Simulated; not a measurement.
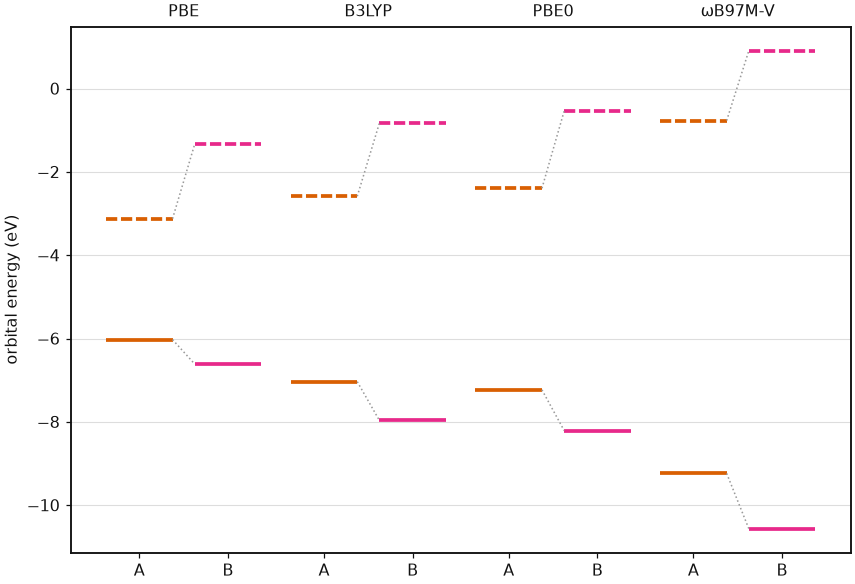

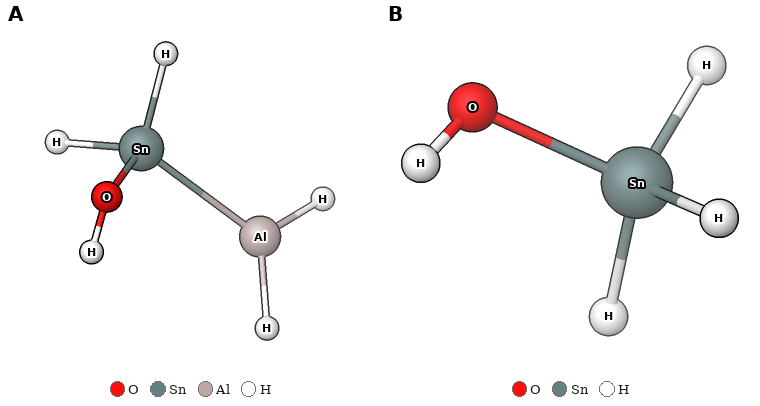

One change: A, AlSnH₅O (SMILES [OH][SnH2][AlH2]), becomes B, SnH₄O (SMILES [OH][SnH3]). AlH₂ on Sn is replaced by H. HOMO (solid) and LUMO (dashed) computed in def2-TZVPP at PBE0-D4/def2-TZVP geometries, both minima by their frequencies, gas phase. Empty levels above zero depend strongly on the basis.

**What does the change do to HOMO and LUMO?**

PBE: the HOMO falls by 0.59 eV, the LUMO rises by 1.79 eV, and the separation goes from 2.90 to 5.28 eV. B3LYP: the HOMO falls by 0.93 eV, the LUMO rises by 1.76 eV, and the separation goes from 4.45 to 7.14 eV. PBE0: the HOMO falls by 0.98 eV, the LUMO rises by 1.85 eV, and the separation goes from 4.84 to 7.67 eV. ωB97M-V: the HOMO falls by 1.33 eV, the LUMO rises by 1.68 eV, and the separation goes from 8.47 to 11.48 eV.

**Do the functionals agree on the effect?**

They agree on the direction for both levels; the HOMO shift lies between −1.33 and −0.59 eV and the LUMO shift between 1.68 and 1.85 eV, while the separations themselves differ by up to 6.2 eV between functionals.

Caveats: core potentials past krypton; spin-orbit coupling is left out, and with Sn it can shift these values.
